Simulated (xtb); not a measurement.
# C2HCl2F3 (2,2-Dichloro-1,1,1-trifluoroethane): GFN1-xTB

Aim: the energy change on altering one bond length of C2HCl2F3 (2,2-Dichloro-1,1,1-trifluoroethane) at GFN1-xTB, from 2 runs. 

Program for the calculation: xtb 6.7.1.

11 further runs of the same task are left out: 11 set aside as unsound or not needed.

## 1. The structure to begin with

C2HCl2F3: 8 atoms, total charge 0, spin state singlet. SMILES: `FC(F)(F)C(Cl)Cl`. The shape is that of a PBE0-D4/def2-TZVP optimisation.

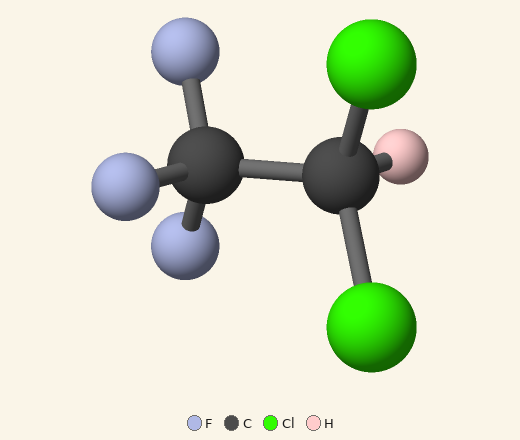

The structure, seen from a chosen angle (fluorine light blue, carbon dark grey, chlorine green, hydrogen pink).

## 2. Energy and gradient at GFN1-xTB

The input, input.xyz:

```xyz
8

F     -0.21988    -1.33510     1.15662
C      0.17975    -0.76502     0.02057
F      1.49179    -0.96629    -0.09544
F     -0.42987    -1.36641    -0.98990
C     -0.10970     0.73949     0.06761
Cl    -1.82672     1.01876     0.31106
Cl     0.48982     1.51725    -1.38884
H      0.42479     1.15729     0.91832
```

Started as:

```bash
$ xtb input.xyz --json --grad --gfn1 --parallel 1 > run.log
```

Output:

```text
* xtb version 6.7.1
   ID    Z sym.   atoms
    1    9 F      1, 3, 4
    2    6 C      2, 5
    3   17 Cl     6, 7
    4    1 H      8

           -------------------------------------------------
          |                Calculation Setup                |
           -------------------------------------------------

          program call               : xtb input.xyz --json --grad --gfn1 --parallel 1
          coordinate file            : input.xyz
          omp threads                :                     1

########################################################################
[WARNING] Please study the warnings concerning your input carefully
-1- prog_main_parseArguments: The use of '--gfn1' is discouraged, please use '--gfn 1' next time
########################################################################

           -------------------------------------------------
          |                 G F N 1 - x T B                 |
           -------------------------------------------------

      * Hamiltonian:
        H0-scaling (s, p, d)           1.850000    2.250000    2.000000
        zeta-weighting                 0.000000
      * Dispersion:
        s8                             2.400000
        a1                             0.630000
        a2                             5.000000
        s9                             0.000000
      * Repulsion:
        kExp                           1.500000
        rExp                           1.000000
      * Coulomb:
        alpha                          2.000000
        third order                    atomic
        anisotropic                    false
      * Halogen bond correction:
        rad-scale                      1.300000
        damping                        0.440000

          ...................................................
          :                      SETUP                      :
          :.................................................:
          :  # basis functions                  42          :
          :  # atomic orbitals                  40          :
          :  # shells                           18          :
          :  # electrons                        44          :
          :  # halogen bonds                     0          :
          :  max. iterations                   250          :
          :  Hamiltonian                  GFN1-xTB          :
          :  restarted?                      false          :
          :  GBSA solvation                  false          :
          :  PC potential                    false          :
          :  electronic temp.          300.0000000     K    :
          :  accuracy                    1.0000000          :
          :  -> integral cutoff          0.2500000E+02      :
          :  -> integral neglect         0.1000000E-07      :
          :  -> SCF convergence          0.1000000E-05 Eh   :
          :  -> wf. convergence          0.2000000E-04 e    :
          :  Broyden damping             0.4000000          :
          :  net charge                          0          :
          :  unpaired electrons                  0          :
          ...................................................

 iter      E             dE          RMSdq      gap      omega  full diag
   1    -28.6591223 -0.286591E+02  0.638E+00    6.20       0.0  T
   2    -28.7643265 -0.105204E+00  0.376E+00    6.13       1.0  T
   3    -28.7653237 -0.997277E-03  0.167E+00    6.12       1.0  T
   4    -28.7661520 -0.828249E-03  0.823E-02    6.12       1.0  T
   5    -28.7662288 -0.768354E-04  0.221E-02    6.11       1.6  T
   6    -28.7662300 -0.119552E-05  0.565E-03    6.11       6.3  T
   7    -28.7662303 -0.309409E-06  0.991E-04    6.11      35.7  T
   8    -28.7662303 -0.538276E-08  0.393E-04    6.11      89.9  T
   9    -28.7662303 -0.138167E-08  0.124E-04    6.11     285.1  T
  10    -28.7662303 -0.162355E-09  0.645E-06    6.11    5479.1  T

   *** convergence criteria satisfied after 10 iterations ***

         #    Occupation            Energy/Eh            Energy/eV
      -------------------------------------------------------------
         1        2.0000           -0.9482142             -25.8022
       ...           ...                  ...                  ...
        16        2.0000           -0.5829611             -15.8632
        17        2.0000           -0.5740060             -15.6195
        18        2.0000           -0.5591966             -15.2165
        19        2.0000           -0.4939332             -13.4406
        20        2.0000           -0.4922798             -13.3956
        21        2.0000           -0.4816737             -13.1070
        22        2.0000           -0.4771784             -12.9847 (HOMO)
        23                         -0.2524907              -6.8706 (LUMO)
        24                         -0.2240070              -6.0955
        25                         -0.1342407              -3.6529
        26                         -0.0965799              -2.6281
        27                         -0.0776050              -2.1117
       ...                                ...                  ...
        40                          0.3012654               8.1978
      -------------------------------------------------------------
                  HL-Gap            0.2246877 Eh            6.1141 eV
             Fermi-level           -0.3648345 Eh           -9.9277 eV

 SCC (total)                   0 d,  0 h,  0 min,  0.013 sec
 SCC setup                      ...        0 min,  0.000 sec (  0.643%)
 Dispersion                     ...        0 min,  0.000 sec (  0.258%)
 classical contributions        ...        0 min,  0.000 sec (  0.117%)
 integral evaluation            ...        0 min,  0.003 sec ( 24.016%)
 iterations                     ...        0 min,  0.004 sec ( 29.973%)
 molecular gradient             ...        0 min,  0.006 sec ( 43.729%)
 printout                       ...        0 min,  0.000 sec (  1.175%)

         :::::::::::::::::::::::::::::::::::::::::::::::::::::
         ::                     SUMMARY                     ::
         :::::::::::::::::::::::::::::::::::::::::::::::::::::
         :: total energy             -28.697692054347 Eh    ::
         :: gradient norm              0.011523266205 Eh/a0 ::
         :: HOMO-LUMO gap              6.114063062610 eV    ::
         ::.................................................::
         :: SCC energy               -28.766230333549 Eh    ::
         :: -> electrostatic           0.067008774765 Eh    ::
         :: repulsion energy           0.071618869824 Eh    ::
         :: dispersion energy         -0.003080590622 Eh    ::
         :: halogen bond corr.         0.000000000000 Eh    ::
         :: add. restraining           0.000000000000 Eh    ::
         :: total charge              -0.000000000000 e     ::
         :::::::::::::::::::::::::::::::::::::::::::::::::::::

           -------------------------------------------------
          |                Property Printout                |
           -------------------------------------------------

    * Orbital Energies and Occupations

         #    Occupation            Energy/Eh            Energy/eV
      -------------------------------------------------------------
         1        2.0000           -0.9482142             -25.8022
       ...           ...                  ...                  ...
        10        2.0000           -0.6528981             -17.7663
        11        2.0000           -0.6076780             -16.5358
        12        2.0000           -0.6046170             -16.4525
        13        2.0000           -0.5931114             -16.1394
        14        2.0000           -0.5849110             -15.9162
        15        2.0000           -0.5833421             -15.8735
        16        2.0000           -0.5829611             -15.8632
        17        2.0000           -0.5740060             -15.6195
        18        2.0000           -0.5591966             -15.2165
        19        2.0000           -0.4939332             -13.4406
        20        2.0000           -0.4922798             -13.3956
        21        2.0000           -0.4816737             -13.1070
        22        2.0000           -0.4771784             -12.9847 (HOMO)
        23                         -0.2524907              -6.8706 (LUMO)
        24                         -0.2240070              -6.0955
        25                         -0.1342407              -3.6529
        26                         -0.0965799              -2.6281
        27                         -0.0776050              -2.1117
        28                         -0.0764641              -2.0807
        29                         -0.0753116              -2.0493
        30                         -0.0737482              -2.0068
        31                         -0.0717263              -1.9518
        32                         -0.0677620              -1.8439
        33                         -0.0641304              -1.7451
       ...                                ...                  ...
        40                          0.3012654               8.1978
      -------------------------------------------------------------
                  HL-Gap            0.2246877 Eh            6.1141 eV
             Fermi-level           -0.3648345 Eh           -9.9277 eV

  Mulliken/CM5 charges         n(s)   n(p)   n(d)
     1F    -0.23796 -0.26042   1.811  5.427  0.000
     2C     0.63946  0.69355   1.005  2.356  0.000
     3F    -0.23799 -0.26046   1.811  5.427  0.000
     4F    -0.22944 -0.25158   1.807  5.422  0.000
     5C     0.13731  0.09347   1.080  2.783  0.000
     6Cl   -0.06943 -0.07207   1.946  5.138 -0.015
     7Cl   -0.06944 -0.07208   1.946  5.138 -0.015
     8H     0.06748  0.12961   0.933  0.000  0.000

Wiberg/Mayer (AO) data.
largest (>0.10) Wiberg bond orders for each atom

 ---------------------------------------------------------------------------
     #   Z sym  total        # sym  WBO       # sym  WBO       # sym  WBO
 ---------------------------------------------------------------------------
     1   9 F    1.064 --     2 C    0.932
     2   6 C    3.775 --     5 C    0.946     4 F    0.945     1 F    0.932
                             3 F    0.932
     3   9 F    1.064 --     2 C    0.932
     4   9 F    1.074 --     2 C    0.945
     5   6 C    3.950 --     8 H    0.978     6 Cl   0.976     7 Cl   0.976
                             2 C    0.946
     6  17 Cl   1.056 --     5 C    0.976
     7  17 Cl   1.056 --     5 C    0.976
     8   1 H    1.021 --     5 C    0.978
 ---------------------------------------------------------------------------

Topologies differ in total number of bonds
Writing topology from bond orders to xtbtopo.mol

 dipole moment from electron density (au)
     X       Y       Z
   0.1488   0.5902   0.3763  total (Debye):    1.819

           -------------------------------------------------
          | TOTAL ENERGY              -28.697692054347 Eh   |
          | GRADIENT NORM               0.011523266205 Eh/α |
          | HOMO-LUMO GAP               6.114063062610 eV   |
           -------------------------------------------------

------------------------------------------------------------------------
------------------------------------------------------------------------
 total:
 * wall-time:     0 d,  0 h,  0 min,  0.021 sec
 *  cpu-time:     0 d,  0 h,  0 min,  0.021 sec
 * ratio c/w:     1.000 speedup
 SCF:
 * wall-time:     0 d,  0 h,  0 min,  0.013 sec
 *  cpu-time:     0 d,  0 h,  0 min,  0.013 sec
 * ratio c/w:     1.000 speedup
```

Standard error:

```text
normal termination of xtb
```

Run time: 0.046 s. Hardware: 1 thread of Intel Xeon Platinum 8259CL at 2.50GHz (Skylake/Cascade Lake), shared host.

(Continued in part 2 of 2.)
